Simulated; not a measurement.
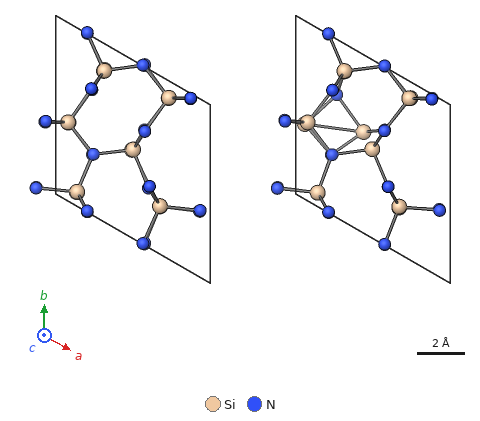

Two geometries of a defect cell of composition Si18N23 (cell charge +2), drawn at one scale. One is the start of a relaxation, the other its converged end. The picture is a ball-and-stick view of the cell of the calculation (origin shifted), seen along the c axis.

Method: DFT, PBEsol, PAW, plane waves. Settings: plane-wave cutoff 420 eV; k-point mesh 1 × 1 × 1; mesh shifted by (0.25, 0.25, 0.25); collinear spin; atoms relaxed in a fixed cell; force threshold 0.03 eV/Å; at most 80 steps.

> Which one is relaxed?

The right one is the relaxed one. A Si atom moves most: 0.85 Å along [−1 1 0]. By element the largest moves are Si 0.85 Å, N 0.29 Å. The cell doesn't change. Near-neighbour distances that change, for instance: N–Si 3.097 → 1.964 Å, Si–Si 3.040 → 3.876 Å, Si–Si 3.893 → 3.097 Å, Si–Si 3.872 → 3.097 Å. New bonds form: N–Si (3.10 → 1.96 Å). Among the angles between lasting bonds that change: Si–N–Si 119.1° → 144.4°, Si–N–Si 119.5° → 95.8°, N–Si–N 107.8° → 91.9°. The energy falls by 1.538 eV per cell of the calculation in 11 geometry steps. The largest force component goes from 2.3 to 0.0063 eV/Å.

Limits of the set-up: the periodic images lie only 7.6 Å apart, so the values are limited by the cell's size; the cell is charged, on a uniform background, and energies carry no finite-size correction.
